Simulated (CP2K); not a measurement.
**GeH4O2 (SMILES [OH][GeH2][OH]): PM3**

What is the energy change on altering one bond length of GeH4O2 at PM3? 

The results are computed with CP2K 2026.2.

10 further runs of the same task are left out: 3 that didn't finish, 7 set aside as unsound or not needed.

## (1) The system as given

GeH4O2: 7 atoms, total charge 0, spin state singlet. As SMILES, `[OH][GeH2][OH]`. The coordinates come from a PBE0-D4/def2-TZVP relaxation. This is one conformer, not always the lowest.

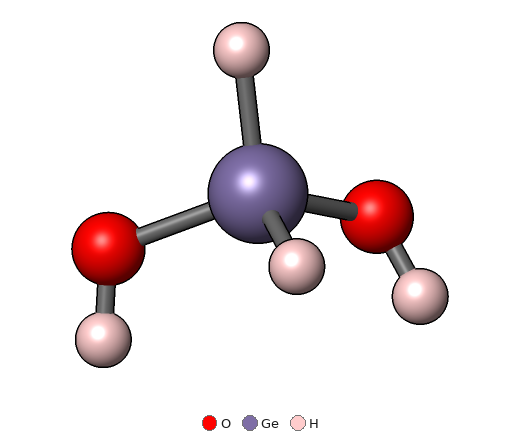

The structure, seen from a chosen angle (oxygen red, germanium purple, hydrogen pink).

## (2) A single-point energy at PM3

qs.inp

```
&GLOBAL
 PROJECT_NAME qs
 RUN_TYPE ENERGY
 PRINT_LEVEL MEDIUM
&END GLOBAL

&FORCE_EVAL
 METHOD QUICKSTEP
 &DFT
  &QS
   METHOD PM3
   EPS_DEFAULT 1.0E-10
   &SE
    &COULOMB
     CUTOFF [angstrom] 50
     RC_RANGE [angstrom] 0
    &END COULOMB
    &EXCHANGE
     CUTOFF [angstrom] 50
     RC_RANGE [angstrom] 0
    &END EXCHANGE
   &END SE
  &END QS
  &POISSON
   PERIODIC NONE
   POISSON_SOLVER ANALYTIC
  &END POISSON
  ! self-consistent field
  &SCF
   SCF_GUESS ATOMIC
   EPS_SCF 1.0E-07
   MAX_SCF 40
   &OT
    MINIMIZER DIIS
    PRECONDITIONER FULL_ALL
   &END OT
   &OUTER_SCF
    EPS_SCF 1.0E-07
    MAX_SCF 10
   &END OUTER_SCF
  &END SCF
  ! extra output
  &PRINT
   &MOMENTS
    PERIODIC F
    REFERENCE COM
    MAX_MOMENT 1
   &END MOMENTS
   &MO_CUBES
    NLUMO 3
    NHOMO -1
    WRITE_CUBE F
   &END MO_CUBES
   &HIRSHFELD OFF
   &END HIRSHFELD
  &END PRINT
 &END DFT
 ! atoms, cell and kinds
 &SUBSYS
  ! box in angstrom
  &CELL
   ABC 15.3 14.6 14.9
   PERIODIC NONE
  &END CELL
  &COORD
   UNIT bohr
   O     -2.8181486    -0.7861261    -0.3286234
   Ge     0.0444086     0.7124267     0.5769334
   O      2.5462170    -1.5097022     0.7570243
   H     -3.0895132    -0.7912283    -2.1204617
   H      0.6867265     2.7599450    -1.3966966
   H     -0.3259778     1.6310226     3.2830212
   H      3.0719388    -2.1452171    -0.8575577
  &END COORD
  &TOPOLOGY
   &CENTER_COORDINATES
   &END CENTER_COORDINATES
  &END TOPOLOGY
 &END SUBSYS
&END FORCE_EVAL
```

The run is started by

```sh
$ OMP_NUM_THREADS=1 cp2k.psmp -i qs.inp > qs.out 2>&1
```

Output:

```text
CP2K| version string:                                       CP2K version 2026.2
[...]
 GLOBAL| Method name                                                        CP2K
[...]
 GLOBAL| Run type                                                         ENERGY
[...]
                             - Atoms:                                          7
[...]
                             - Spherical basis functions:                     16
[...]
 Number of electrons:                                                         20
[...]
     1 OT DIIS     0.15E+00    0.0     0.42266555       -23.9868112389 -2.40E+01
[...]
     7 OT DIIS     0.15E+00    0.0     0.00000003       -27.1055461535 -4.76E-13
  *** SCF run converged in     7 steps ***
  Core-core repulsion energy [eV]:                            882.53154279451428
  Core Hamiltonian energy [eV]:                             -1205.22000543576155
  Two-electron integral energy [eV]:                         -829.78191676919266
  Electronic energy [eV]:                                   -1620.11096382035794
  Total energy [eV]:                                         -737.57942102584366
  Atomic reference energy [eV]:                               733.07725510174873
  Heat of formation [kcal/mol]:                              -103.82242086556755
[...]
 SE_DIPOLE| Moment [Debye]         -0.35261247      -1.51298470       1.93839896
 SE_DIPOLE| Derivative [a.u.]       0.00000000       0.00000000       0.00000000
 *** WARNING in qs_scf_post_se.F:140 :: Printing of MO cube files not ***
 *** implemented for Semi-Empirical method.                           ***
 ENERGY| Total FORCE_EVAL ( QS ) energy [hartree]            -27.105546153549692
[...]
```

Run time: 0.64 s. Hardware: 1 thread of Arm Neoverse V1, shared host.

## (3) The distorted shape, same level

calc.inp

```
&GLOBAL
   PROJECT calc
   RUN_TYPE ENERGY
   PRINT_LEVEL MEDIUM
&END GLOBAL

&FORCE_EVAL
   METHOD QUICKSTEP
   &DFT
      CHARGE 0
      MULTIPLICITY 1
      &QS
         METHOD PM3
         EPS_DEFAULT 1.0E-10
         &SE
            &COULOMB
               CUTOFF [angstrom] 50
               RC_RANGE [angstrom] 0
            &END COULOMB
            &EXCHANGE
               CUTOFF [angstrom] 50
               RC_RANGE [angstrom] 0
            &END EXCHANGE
         &END SE
      &END QS
      &POISSON
         PERIODIC NONE
         POISSON_SOLVER ANALYTIC
      &END POISSON
      &SCF
         SCF_GUESS ATOMIC
         EPS_SCF 1.0E-07
         MAX_SCF 40
         &OT ON
            MINIMIZER DIIS
            PRECONDITIONER FULL_ALL
         &END OT
         &OUTER_SCF
            EPS_SCF 1.0E-07
            MAX_SCF 10
         &END OUTER_SCF
      &END SCF
      &PRINT
         &MOMENTS
            PERIODIC F
            REFERENCE COM
            MAX_MOMENT 1
         &END MOMENTS
         &MO_CUBES
            NLUMO 3
            NHOMO -1
            WRITE_CUBE F
         &END MO_CUBES
         &HIRSHFELD OFF
         &END HIRSHFELD
      &END PRINT
   &END DFT
   &SUBSYS
      ! box in angstrom
      &CELL
         ABC [angstrom] 15.4 14.6 15.6
         PERIODIC NONE
      &END CELL
      &COORD
         UNIT bohr
         O     -2.6010644    -0.7820443     1.1047944
         Ge     0.2614927     0.7165086     2.0103511
         O      2.7633012    -1.5056204     2.1904420
         H     -3.0895132    -0.7912283    -2.1204617
         H      0.9038107     2.7640268     0.0367212
         H     -0.1088936     1.6351044     4.7164389
         H      3.2890230    -2.1411353     0.5758600
      &END COORD
      &TOPOLOGY
         &CENTER_COORDINATES
         &END CENTER_COORDINATES
      &END TOPOLOGY
   &END SUBSYS
&END FORCE_EVAL
```

The run is started by

```sh
$ OMP_NUM_THREADS=1 cp2k.psmp calc.inp > calc.out
```

Output:

```text
CP2K| version string:                                       CP2K version 2026.2
[...]
 GLOBAL| Method name                                                        CP2K
[...]
 GLOBAL| Run type                                                         ENERGY
[...]
                             - Atoms:                                          7
[...]
                             - Spherical basis functions:                     16
[...]
 Number of electrons:                                                         20
[...]
     1 OT DIIS     0.15E+00    0.0     0.36600936       -24.3741901465 -2.44E+01
[...]
     7 OT DIIS     0.15E+00    0.0     0.00000010       -26.9554761977 -4.00E-12
  *** SCF run converged in     7 steps ***
  Core-core repulsion energy [eV]:                            849.42777796996688
  Core Hamiltonian energy [eV]:                             -1196.00760211673446
  Two-electron integral energy [eV]:                         -773.83197141265839
  Electronic energy [eV]:                                   -1582.92358782306360
  Total energy [eV]:                                         -733.49580985309683
  Atomic reference energy [eV]:                               733.07725510174873
  Heat of formation [kcal/mol]:                                -9.65210262846333
[...]
 SE_DIPOLE| Moment [Debye]         -0.18263023      -1.48536205       2.37205627
 SE_DIPOLE| Derivative [a.u.]       0.00000000       0.00000000       0.00000000
 *** WARNING in qs_scf_post_se.F:140 :: Printing of MO cube files not ***
 *** implemented for Semi-Empirical method.                           ***
 ENERGY| Total FORCE_EVAL ( QS ) energy [hartree]            -26.955476197744670
[...]
```

It took 0.62 s on 1 thread of Arm Neoverse V1, shared host.

## (4) What came out

At PM3:

| quantity | value |
| --- | --- |
| first shape: total energy | -27.10555 Eh |
| first shape: dipole moment | 2.48 D |
| first shape: heat of formation | -103.8 kcal/mol |
| distorted shape: total energy | -26.95548 Eh |
| distorted shape: dipole moment | 2.80 D |
| distorted shape: heat of formation | -9.7 kcal/mol |
| energy change with the O1–H4 bond stretched from 0.959 to 1.726 Å | 4.084 eV |

**Reading.** One bond (distorted shape) is far stretched, which a spin-restricted single reference describes badly. With the O1–H4 bond stretched from 0.959 to 1.726 Å the energy rises by 4.08 eV (394 kJ/mol). The first shape isn't relaxed at this level, so the change isn't measured from a minimum. A restricted reference can't describe the breaking bond well at this length.
